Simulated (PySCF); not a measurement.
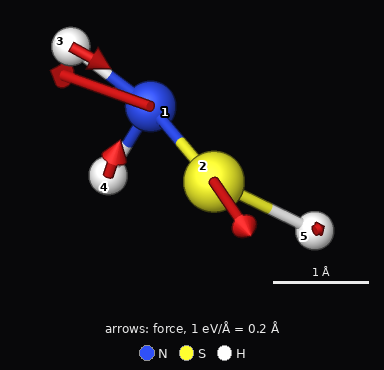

Starting geometry of NH$_{3}$S with the computed forces as red arrows. A ball-and-stick model, seen from a free direction.

The start comes from MMFF94s. Its atoms were then displaced at random by about 0.03 Å.

The calculation used PBE0-D3(BJ)/def2-SVP geometry optimisation, gas phase (PySCF 2.14.0, density-fitted response routines). 

### What follows when this structure is relaxed?

It isn't relaxed: the largest force vector, on N1, is 8.47 eV/Å. The final displacements have little in common with the starting forces (cosine between the two patterns 0.26). The largest move after the best rigid fit is that of H5, 0.39 Å. Largest moves by element: H 0.39 Å, S 0.30 Å, N 0.20 Å. Near-neighbour distances that change, for instance: N1–S2 1.565 → 1.714 Å, N1–H4 1.091 → 1.017 Å, N1–H3 1.081 → 1.017 Å, S2–H5 1.338 → 1.356 Å. Bond angles that change, for instance: H3–N1–H4 102.5° → 109.4°, S2–N1–H3 116.8° → 110.8°, S2–N1–H4 107.7° → 110.8°. Among other motions, groups turn about N1–S2 by about 50°. The energy falls by 86.8 kJ/mol in 8 geometry steps. Cost: 3.1 s on 1 thread of Intel(R) Xeon(R) 6975P-C (shared host).
